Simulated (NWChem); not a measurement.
# NMR shielding calculation, with input and output: BH

The run: NMR shielding calculation of BH (borane(1)). Method and program: PBE/aug-cc-pVDZ, RKS (NWChem 7.3.0).

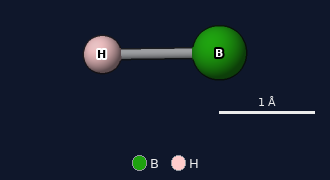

Figure 1. The structure (ball-and-stick view, seen at a tilt).

## Key numbers

- outcome: converged
- total energy: −25.234368 hartree
- isotropic shielding, B: −221.9 ppm
- isotropic shielding, H: 21.6 ppm
- hardware: 1 thread of Intel Xeon (Granite Rapids), 64 GiB of memory available, shared host
- wall time: 1.6 s
- peak memory: 0.11 GiB

## The input
```
start nw
memory total 2200 mb

geometry units angstroms noautosym nocenter noautoz
   B      0.000000     0.000000     0.000000
   H      0.000000     0.000000     1.232400
end

basis spherical bse
   * library aug-cc-pVDZ
end

dft
   xc xpbe96 cpbe96
   grid fine
   convergence energy 0.001
   iterations 100
   mulliken
   print low
end

property
   shielding
end

task dft property
```

Run as:
```bash
nwchem nw.nw > nw.out
```

## What the program printed
```
Northwest Computational Chemistry Package (NWChem) 7.3.0
             --------------------------------------------------------

           Job information
           ---------------

    nwchem branch   = 7.3.0
    use scalapack   = T
    input           = nw.nw
    prefix          = nw.
    data base       = ./nw.db
    status          = startup
    nproc           =        1

           Memory information
           ------------------

    heap     =     72089594 doubles =      550.0 Mbytes
    stack    =     72089599 doubles =      550.0 Mbytes
    global   =    144179200 doubles =     1100.0 Mbytes (distinct from heap & stack)
    total    =    288358393 doubles =     2200.0 Mbytes
    verify   = yes
    hardfail = no

           Directory information
           ---------------------

  0 permanent = .
  0 scratch   = .

                                NWChem Input Module
                                -------------------

 Scaling coordinates for geometry "geometry" by  1.889725989
 (inverse scale =  0.529177249)

                             Geometry "geometry" -> ""
                             -------------------------

 Output coordinates in angstroms (scale by  1.889725989 to convert to a.u.)

  No.       Tag          Charge          X              Y              Z
 ---- ---------------- ---------- -------------- -------------- --------------
    1 B                    5.0000     0.00000000     0.00000000     0.00000000
    2 H                    1.0000     0.00000000     0.00000000     1.23240000

      Atomic Mass
      -----------

      B                 11.009310
      H                  1.007825

 Effective nuclear repulsion energy (a.u.)       2.1469378814

            Nuclear Dipole moment (a.u.)
            ----------------------------
        X                 Y               Z
 ---------------- ---------------- ----------------
     0.0000000000     0.0000000000     2.3288983083

            XYZ format geometry
            -------------------
     2
 geometry
 B                     0.00000000     0.00000000     0.00000000
 H                     0.00000000     0.00000000     1.23240000

 ==============================================================================
                                internuclear distances
 ------------------------------------------------------------------------------
       center one      |      center two      | atomic units |  angstroms
 ------------------------------------------------------------------------------
    2 H                |   1 B                |     2.32890  |     1.23240
 ------------------------------------------------------------------------------
                         number of included internuclear distances:          1
 ==============================================================================

 Summary of "ao basis" -> "" (spherical)
 ------------------------------------------------------------------------------
       Tag                 Description            Shells   Functions and Types
 ---------------- ------------------------------  ------  ---------------------
 *                        aug-cc-pVDZ                 on all atoms

  pbe96 is a nonlocal functional; adding pw91lda local functional.
                              NWChem Property Module
                              ----------------------

  itol2e modified to match energy
  convergence criterion.

                                 NWChem DFT Module
                                 -----------------

                      Basis "ao basis" -> "ao basis" (spherical)
                      -----
  [basis functions not shown]

 Summary of "ao basis" -> "ao basis" (spherical)
 ------------------------------------------------------------------------------
       Tag                 Description            Shells   Functions and Types
 ---------------- ------------------------------  ------  ---------------------
 B                        aug-cc-pVDZ                9       23   4s3p2d
 H                        aug-cc-pVDZ                5        9   3s2p

  Caching 1-el integrals
   Time after variat. SCF:      0.1

     ---------------------------------------------
      Total Density - Mulliken Population Analysis
     ---------------------------------------------

    Atom       Charge   Shell Charges
 -----------   ------   -------------------------------------------------------
    1 B    5     5.20   2.00  0.86  1.14  0.10  0.59  0.47  0.01  0.01  0.01
    2 H    1     0.80   0.78  0.02 -0.02  0.01  0.01
   Time prior to 1st pass:      0.1

           Memory utilization after 1st SCF pass:
           Heap Space remaining (MW):       38.18            38176762
          Stack Space remaining (MW):       72.09            72089300

   convergence    iter        energy       DeltaE   RMS-Dens  Diis-err    time
 ---------------- ----- ----------------- --------- --------- ---------  ------
 d= 0,ls=0.0,diis     1    -25.2188604379 -2.74D+01  3.41D-02  7.28D-02     0.1
 d= 0,ls=0.0,diis     2    -25.2283682558 -9.51D-03  1.12D-02  2.43D-02     0.2
 d= 0,ls=0.0,diis     3    -25.2340883939 -5.72D-03  2.34D-03  1.14D-03     0.3
 d= 0,ls=0.0,diis     4    -25.2343631122 -2.75D-04  1.91D-04  1.81D-05     0.3
 d= 0,ls=0.0,diis     5    -25.2343677909 -4.68D-06  1.74D-05  6.82D-08     0.4
 d= 0,ls=0.0,diis     6    -25.2343678088 -1.79D-08  2.16D-06  8.97D-10     0.5

         Total DFT energy =      -25.234367808775
      One electron energy =      -37.208574902609
           Coulomb energy =       14.057071687799
    Exchange-Corr. energy =       -4.229802475333
 Nuclear repulsion energy =        2.146937881368

 Numeric. integr. density =        6.000000050000

     Total iterative time =      0.4s

     ---------------------------------------------
      Total Density - Mulliken Population Analysis
     ---------------------------------------------

    Atom       Charge   Shell Charges
 -----------   ------   -------------------------------------------------------
    1 B    5     5.55   2.02  0.86  1.12  0.08  0.82  0.59  0.01  0.02  0.03
    2 H    1     0.45   0.76 -0.33 -0.03  0.01  0.03

     -------------------------------------------
      Total Density - Lowdin Population Analysis
     -------------------------------------------

    Atom       Charge   Shell Charges
 -----------   ------   -------------------------------------------------------
    1 B    5     4.70   1.89  0.76  0.59  0.14  0.75  0.47  0.04  0.04  0.02
    2 H    1     1.30   0.62  0.33  0.08  0.03  0.24

          -----------------------------------------
          Chemical Shielding Tensors (GIAO, in ppm)
          -----------------------------------------

                                NWChem CPHF Module
                                ------------------

  scftype          =     RHF
  nclosed          =        3
  nopen            =        0
  variables        =       87
  # of vectors     =        3
  tolerance        = 0.10D-03
  level shift      = 0.00D+00
  max iterations   =       50
  max subspace     =       30

 SCF residual:    1.0969910400398209E-006

Iterative solution of linear equations
  No. of variables       87
  No. of equations        3
  Maximum subspace       30
        Iterations       50
       Convergence  1.0D-04
        Start time      0.9

   iter   nsub   residual    time
   ----  ------  --------  ---------
     1      3    5.46D-06       1.0

 Wrote CPHF data to ./nw.shieldcphf

 Calc. par tensor-> nonrel
      Atom:    1  B
        Diamagnetic
    215.5606     -0.0000      0.0000
     -0.0000    215.5606     -0.0000
      0.0000     -0.0000    199.2872

        Paramagnetic
   -648.0786     -0.0000     -0.0000
     -0.0000   -648.0786      0.0000
     -0.0000      0.0000     -0.0000

        Total Shielding Tensor
   -432.5181     -0.0000     -0.0000
     -0.0000   -432.5181      0.0000
     -0.0000      0.0000    199.2872

           isotropic =    -221.9163
          anisotropy =    -315.9026

          Principal Components and Axis System
                 1           2           3
             -432.5181   -432.5181    199.2872

      1         0.0051      1.0000     -0.0000
      2         1.0000     -0.0051      0.0000
      3        -0.0000      0.0000      1.0000

      Atom:    2  H
        Diamagnetic
     21.3969      0.0000      0.0000
      0.0000     21.3969     -0.0000
      0.0000     -0.0000     33.3362

        Paramagnetic
     -5.6916      0.0000     -0.0000
      0.0000     -5.6916      0.0000
     -0.0000      0.0000     -0.0000

        Total Shielding Tensor
     15.7053      0.0000     -0.0000
      0.0000     15.7053      0.0000
     -0.0000      0.0000     33.3362

           isotropic =      21.5823
          anisotropy =      17.6308

          Principal Components and Axis System
                 1           2           3
               33.3362     15.7053     15.7053

      1        -0.0000      0.9978     -0.0661
      2         0.0000      0.0661      0.9978
      3         1.0000      0.0000     -0.0000

 Task  times  cpu:        1.0s     wall:        1.0s
 Total times  cpu:        1.1s     wall:        1.1s
```

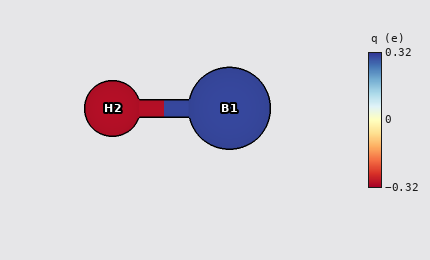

Figure 2. Löwdin charges, as the colour of each atom (ball-and-stick view, seen on its broad side; atoms are numbered from 1 in the order of the input). By element: B +0.30 and H −0.30 e.
